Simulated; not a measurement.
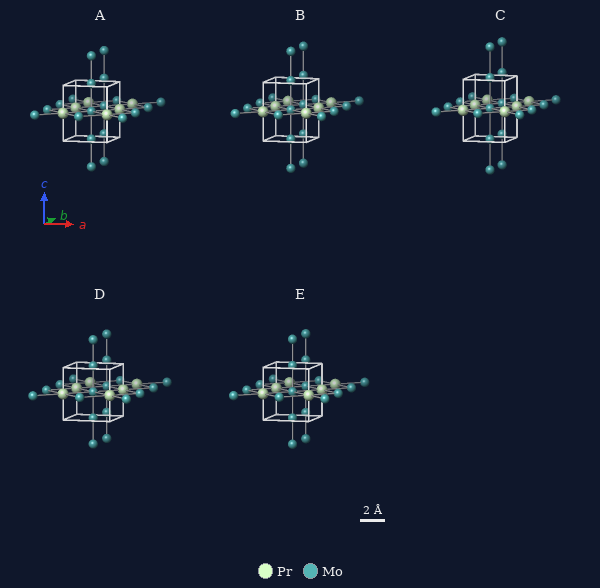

5 geometries from one relaxation of a crystal of PrMo$_{2}$ (a generated structure, set up in P4/mmm) (coarse preliminary run), in shuffled order. A ball-and-stick model of the cell of the calculation, repeated 1 × 2 × 1 with one cell outlined, seen slightly off an axis.

Level of theory: DFT PBE, scalar-relativistic, plane waves, PAW; 4f electrons in the core of a trivalent norm-conserving potential. (plane-wave cutoff 660 eV; k-point mesh 4 × 4 × 4; occupations gaussian; smearing width 0.1 eV; no spin polarisation; cell and atoms relaxed; force threshold 0.04 eV/Å; at most 70 steps)

Order the frames from highest to lowest energy.

C, B, A, E, D. They are steps 0, 1, 2, 3, 7, at +1.326 eV per cell of the calculation, +0.627 eV per cell of the calculation, +0.269 eV per cell of the calculation, +26.2 meV per cell of the calculation relative to the last. After 6 accepted moves (7 points after the start) the energy has fallen by 1.326 eV per cell of the calculation. All forces vanish by symmetry, so only the cell relaxes. Pressure: 1.94 GPa at the start and 0.03 GPa at the end. At 1 point the geometry stayed and the basis and grid were re-selected for the new cell (energy shift of 2.1 meV per cell of the calculation at most each time). No atom moves by more than 0.005 Å relative to the cell. The volume changes by +6.1 %, with a = b 3.754 → 4.198 Å (+11.8 %), c 5.348 → 4.535 Å (−15.2 %). Among the contacts that change: Mo–Mo 2.674 → 2.267 Å, Mo–Pr 2.654 → 2.969 Å. The space group stays P4/mmm (No. 123).

Limits of the set-up: the k-point mesh may be coarse for a cell with partly filled bands.

Timing: the PBE cell relaxation behind this (3 atoms in its input) took 34 s of wall time on one thread of Intel Xeon at 2.7 GHz, with a peak memory of 0.4 GiB. Command: `dft run input.yaml --threads 1 --pin off --max-ram 2560MiB --backend cpu --events-out ev --progress --plain --runs-dir out`. The host was shared with other jobs. The program was a development build.
